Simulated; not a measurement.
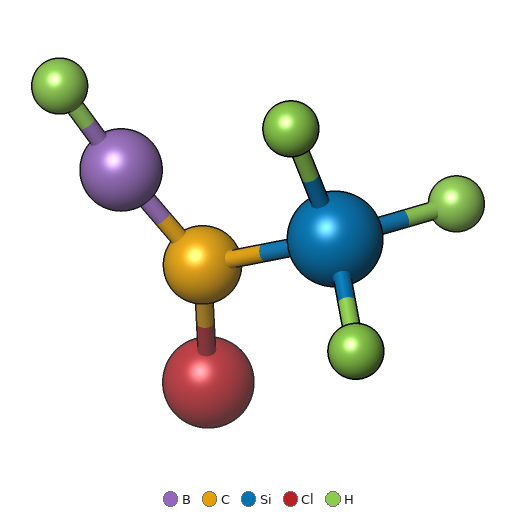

Computed geometry: PBE0-D4/def2-TZVP optimisation. No frequency run is at hand to confirm it as a minimum. Level of theory: RKS PBE0-D4/def2-TZVP.

Q: What is the dipole moment?

A: 1.47 D.

Q: What is the dispersion correction?

A: −16.0 kJ/mol.

Timing: the PBE0-D4/def2-TZVP run behind this (8 atoms in its input) needed 31 s of wall time on 2 threads of Arm Neoverse V1. The host was shared, and the program was a development build.
